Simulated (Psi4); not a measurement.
## Single-point calculation, with input and output: CH7BSi2

System: CH7BSi2.
Method: wB97M-V/6-31G*, RKS (Psi4 1.11).

A bond length was changed on purpose from its optimised value.

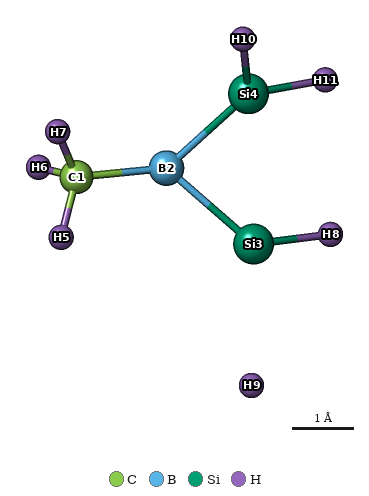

*The structure as given in the input (ball-and-stick view, seen on its broad side; atoms are numbered from 1 in the order of the input). Sticks are drawn by distance; a stretched bond gets none, so the picture shows separate pieces.*

**Results in brief**

```tsv
quantity	value
outcome	converged
total energy	−645.819302 hartree
basis functions	78
HOMO	−8.29 eV
LUMO	−1.14 eV
dipole moment	2.24 D
hardware	1 thread of Intel Xeon (Granite Rapids), 32 GiB of memory available, shared host
wall time	3.5 min
peak memory	1.3 GiB
```

**The input (calc.dat)**
```
memory 2.2 GB

molecule system {
  C
  B 1 R2
  Si 2 R3 1 A3
  Si 2 R4 1 A4 3 D4
  H 1 R5 2 A5 4 D5
  H 1 R6 5 A6 2 D6
  H 1 R7 5 A7 6 D7
  H 3 R8 2 A8 1 D8
  H 3 R9 8 A9 4 D9
  H 4 R10 2 A10 1 D10
  H 4 R11 10 A11 2 D11

  R2 = 1.56601
  R3 = 1.90671
  A3 = 130.23951
  R4 = 1.906658
  A4 = 130.23309
  D4 = -120.77895
  R5 = 1.092438
  A5 = 114.13197
  D5 = -123.68006
  R6 = 1.09861
  A6 = 106.23887
  D6 = 116.74559
  R7 = 1.092336
  A7 = 109.19011
  D7 = 114.19403
  R8 = 1.481943
  A8 = 124.29123
  D8 = 165.73059
  R9 = 2.6802
  A9 = 110.69604
  D9 = -144.61724
  R10 = 1.48898
  A10 = 124.93817
  D10 = 11.18595
  R11 = 1.481994
  A11 = 110.70012
  D11 = 177.3169
  units angstrom
  symmetry c1
}

set globals {
  basis                6-31G*
  puream               true
  e_convergence        1e-09
  d_convergence        1e-08
  scf_type             pk
  dft_radial_points    99
  dft_spherical_points 590
}

energy('wb97m-v')
print_variables()
```

Launched with:
```bash
psi4 calc.dat calc.out -n 1
```

**Output**
```
Psi4 1.11 release

   => Loading Basis Set <=

    Name: 6-31G*
    Role: ORBITAL
    Keyword: BASIS

         ---------------------------------------------------------
                                   SCF
                              RKS Reference
                        1 Threads,   2098 MiB Core
         ---------------------------------------------------------

  ==> Geometry <==

    Molecular point group: c1
    Full point group: C1

    Geometry (in Angstrom), charge = 0, multiplicity = 1:

       Center              X                  Y                   Z               Mass
    ------------   -----------------  -----------------  -----------------  -----------------
         C            0.448528605351     0.266986792380    -2.159250983023    12.000000000000
         B            0.448528605351     0.266986792380    -0.593240983023    11.009305360000
         SI           0.448528605351    -1.188501721156     0.638463612676    27.976926534650
         SI          -0.802035839848     1.011850240429     0.638266930523    27.976926534650
         H            0.498987320166    -0.728701158891    -2.605883052670     1.007825032230
         H            1.365241933476     0.788490245454    -2.466846097695     1.007825032230
         H           -0.381529648121     0.819135652900    -2.605718079868     1.007825032230
         H            0.750310451159    -1.059328728343     2.083592364974     1.007825032230
         H            0.024424234145    -3.752966431990    -0.015086897390     1.007825032230
         H           -2.146990259303     1.537320558007     0.274893850436     1.007825032230
         H           -0.537388888494     1.204359742035     2.083676318540     1.007825032230

  Running in c1 symmetry.

  Rotational constants: A =      0.14138  B =      0.13297  C =      0.07322 [cm^-1]
  Rotational constants: A =   4238.55358  B =   3986.37009  C =   2195.18026 [MHz]
  Nuclear repulsion =  178.284460021268046

  Charge       = 0
  Multiplicity = 1
  Electrons    = 46
  Nalpha       = 23
  Nbeta        = 23

  ==> Algorithm <==

  SCF Algorithm Type is PK.
  DIIS enabled.
  MOM disabled.
  Fractional occupation disabled.
  Guess Type is SAD.
  Energy threshold   = 1.00e-09
  Density threshold  = 1.00e-08
  Integral threshold = 1.00e-12

  ==> Primary Basis <==

  Basis Set: 6-31G*
    Blend: 6-31G*
    Number of shells: 42
    Number of basis functions: 78
    Number of Cartesian functions: 82
    Spherical Harmonics?: true
    Max angular momentum: 2

  ==> DFT Potential <==

   => LibXC <=

    Version 7.1.2

   => Composite Functional: WB97M-V <=

    wB97M-V Hyb-GGA Exchange-Correlation Functional

    Deriv               =              1
    GGA                 =           TRUE
    Meta                =           TRUE

    Exchange Hybrid     =           TRUE
    MP2 Hybrid          =          FALSE

   => Exchange-Correlation Functionals <=

    1.0000   wB97M-V exchange-correlation functional

   => Exact (HF) Exchange <=

    0.8500            HF,LR [omega = 0.3000]
    0.1500               HF

   => LibXC Density Thresholds  <==

    XC_HYB_MGGA_XC_WB97M_V:  1.00E-13

   => VV10 Non-Local Parameters <=

    VV10 B              =     6.0000E+00
    VV10 C              =     1.0000E-02

   => Molecular Quadrature <=

    Radial Scheme          =       TREUTLER
    Pruning Scheme         =           NONE
    Nuclear Scheme         =       TREUTLER

    Blocking Scheme        =         OCTREE
    BS radius alpha        =              1
    Pruning alpha          =              1
    Radial Points          =             99
    Spherical Points       =            590
    Total Points           =         606911
    Total Blocks           =           4245
    Max Points             =            256
    Max Functions          =             76
    Weights Tolerance      =       1.00E-15

  ==> Integral Setup <==

  Using in-core PK algorithm.
   Calculation information:
      Number of atoms:                  11
      Number of AO shells:              42
      Number of primitives:            112
      Number of atomic orbitals:        82
      Number of basis functions:        78

      Integral cutoff                 1.00e-12
      Number of threads:                 1

  Performing in-core PK
  Using 14243463 doubles for integral storage.
  We computed 361721 shell quartets total.
  Whereas there are 408156 unique shell quartets.

  Computing range-separated integrals for PK
  We computed 361721 wK shell quartets total.
  Whereas there are 408156 wK unique shell quartets.

  ==> DiskJK: Disk-Based J/K Matrices <==

    J tasked:                  Yes
    K tasked:                  Yes
    wK tasked:                 Yes
    Omega:               3.000E-01
    Memory [MiB]:              282
    Schwarz Cutoff:          1E-12

  Cached 33.3% of DFT collocation blocks in 0.881 [GiB].

  Minimum eigenvalue in the overlap matrix is 7.0041169632E-03.
  Reciprocal condition number of the overlap matrix is 1.3580993017E-03.
    Using symmetric orthogonalization.

  ==> Pre-Iterations <==

  SCF Guess: Superposition of Atomic Densities via on-the-fly atomic UHF (no occupation information).

   -------------------------
    Irrep   Nso     Nmo
   -------------------------
     A         78      78
   -------------------------
    Total      78      78
   -------------------------

  ==> Iterations <==

                        Total Energy        Delta E     RMS |[F,P]|

   @RKS iter SAD:  -645.02557178173413   -6.45026e+02   0.00000e+00
   @RKS iter   1:  -645.64087899236654   -6.15307e-01   6.37950e-03 DIIS/ADIIS
   @RKS iter   2:  -645.67942302735889   -3.85440e-02   5.66053e-03 DIIS/ADIIS
   @RKS iter   3:  -645.81765781547313   -1.38235e-01   4.76572e-04 DIIS/ADIIS
   @RKS iter   4:  -645.81890687907082   -1.24906e-03   2.56668e-04 DIIS/ADIIS
   @RKS iter   5:  -645.81927368986510   -3.66811e-04   3.91400e-05 DIIS
   @RKS iter   6:  -645.81929851387304   -2.48240e-05   1.24230e-05 DIIS
   @RKS iter   7:  -645.81930142216413   -2.90829e-06   4.88388e-06 DIIS
   @RKS iter   8:  -645.81930185839224   -4.36228e-07   1.68742e-06 DIIS
   @RKS iter   9:  -645.81930191417416   -5.57819e-08   7.78671e-07 DIIS
   @RKS iter  10:  -645.81930192621985   -1.20457e-08   3.22920e-07 DIIS
   @RKS iter  11:  -645.81930192835443   -2.13458e-09   1.15568e-07 DIIS
   @RKS iter  12:  -645.81930192867810   -3.23666e-10   4.18967e-08 DIIS
   @RKS iter  13:  -645.81930192872142   -4.33147e-11   1.52429e-08 DIIS
   @RKS iter  14:  -645.81930192872812   -6.70752e-12   6.69019e-09 DIIS
  Energy and wave function converged.

  ==> Post-Iterations <==

   Electrons on quadrature grid:
      Ntotal   =   46.0000011372 ; deviation = 1.137e-06

    Orbital Energies [Eh]
    ---------------------

    Doubly Occupied:

       1A    -66.439298     2A    -66.411909     3A    -10.335008
       4A     -6.918034     5A     -5.476260     6A     -5.456791
       7A     -3.791130     8A     -3.789637     9A     -3.786648
      10A     -3.771868    11A     -3.768952    12A     -3.767695
      13A     -0.824598    14A     -0.715329    15A     -0.601543
      16A     -0.541970    17A     -0.510336    18A     -0.506918
      19A     -0.464173    20A     -0.439639    21A     -0.381693
      22A     -0.322534    23A     -0.304566

    Virtual:

      24A     -0.041995    25A      0.016636    26A      0.029036
      27A      0.113248    28A      0.124167    29A      0.145338
      30A      0.157762    31A      0.178375    32A      0.225698
      33A      0.235750    34A      0.249202    35A      0.264594
      36A      0.287152    37A      0.317149    38A      0.325659
      39A      0.358814    40A      0.371653    41A      0.397358
      42A      0.410534    43A      0.435144    44A      0.525772
      45A      0.602469    46A      0.612557    47A      0.619782
      48A      0.642781    49A      0.701672    50A      0.712308
      51A      0.729057    52A      0.749940    53A      0.777350
      54A      0.779973    55A      0.801452    56A      0.835674
      57A      0.871374    58A      0.911696    59A      0.946954
      60A      0.953721    61A      0.966455    62A      0.987391
      63A      0.990653    64A      1.048088    65A      1.098630
      66A      1.177643    67A      1.232972    68A      1.437583
      69A      1.446317    70A      1.488421    71A      1.661480
      72A      1.774945    73A      1.788317    74A      2.041561
      75A      2.071435    76A      2.369599    77A      2.424348
      78A      2.486047

    Final Occupation by Irrep:
              A
    DOCC [    23 ]
    NA   [    23 ]
    NB   [    23 ]

  @RKS Final Energy:  -645.81930192872812

   => Energetics <=

    Nuclear Repulsion Energy =            178.2844600212680461
    One-Electron Energy =               -1244.6244973083739751
    Two-Electron Energy =                 460.2743335296458440
    DFT Exchange-Correlation Energy =     -39.9385712066652374
    Empirical Dispersion Energy =           0.0000000000000000
    VV10 Nonlocal Energy =                  0.1849730353972290
    Total Energy =                       -645.8193019287281231

Computation Completed

Properties will be evaluated at   0.000000,   0.000000,   0.000000 [a0]

Properties computed using the SCF density matrix

 Multipole Moments:

 ------------------------------------------------------------------------------------
     Multipole            Electronic (a.u.)      Nuclear  (a.u.)        Total (a.u.)
 ------------------------------------------------------------------------------------

 L = 1.  Multiply by 2.5417464519 to convert [e a0] to [Debye]
 Dipole X            :          0.8184231           -0.8356964           -0.0172733
 Dipole Y            :          2.2561898           -1.3756377            0.8805521
 Dipole Z            :          2.4636980           -2.4544799            0.0092181
 Magnitude           :                                                    0.8807697

 ------------------------------------------------------------------------------------

	total time  =        211 seconds =       3.52 minutes

  Variable Map:
  ----------------------------------------------------------------------------
  "CURRENT ENERGY"              =>    -645.819301928728
  "CURRENT REFERENCE ENERGY"    =>    -645.819301928728
  "DD SOLVATION ENERGY"         =>       0.000000000000
  "DFT FUNCTIONAL TOTAL ENERGY" =>    -645.819301928728
  "DFT TOTAL ENERGY"            =>    -645.819301928728
  "DFT VV10 ENERGY"             =>       0.184973035397
  "DFT XC ENERGY"               =>     -39.938571206665
  "GRID ELECTRONS ALPHA"        =>      23.000000568605
  "GRID ELECTRONS BETA"         =>      23.000000568605
  "GRID ELECTRONS TOTAL"        =>      46.000001137209
  "NUCLEAR REPULSION ENERGY"    =>     178.284460021268
  "ONE-ELECTRON ENERGY"         =>   -1244.624497308374
  "PCM POLARIZATION ENERGY"     =>       0.000000000000
  "PE ENERGY"                   =>       0.000000000000
  "SCF ITERATION ENERGY"        =>    -645.819301928728
  "SCF ITERATIONS"              =>      14.000000000000
  "SCF TOTAL ENERGY"            =>    -645.819301928728
  "TWO-ELECTRON ENERGY"         =>     460.274333529646
  "XC GRID RADIAL POINTS"       =>      99.000000000000
  "XC GRID SPHERICAL POINTS"    =>     590.000000000000
  "XC GRID TOTAL POINTS"        =>  606911.000000000000

  Array Variable Map:
  ----------------------------------------------------------------------------
  "CURRENT DIPOLE"              =>      -0.017273319713 ... 0.009218120881 1 by 3
  "SCF DIPOLE"                  =>      -0.017273319713 ... 0.009218120881 1 by 3
  "SCF TOTAL ENERGIES"          =>    -645.025571781734 ... -645.819301928728 1 by 15

    Psi4 run time: 0:03:30.75
```

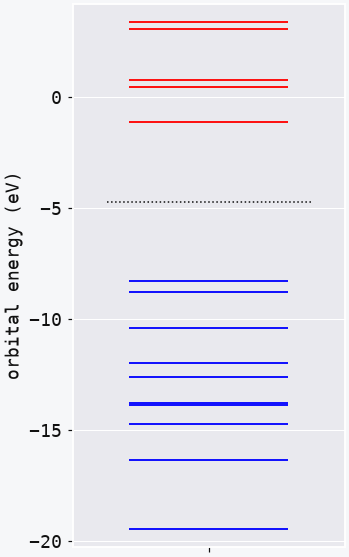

*Orbital energies near the frontier; the dotted line parts filled from empty levels, and levels within 0.02 eV of each other stand side by side.*

Highest filled −8.29 eV, lowest empty −1.14 eV, 7.15 eV apart.
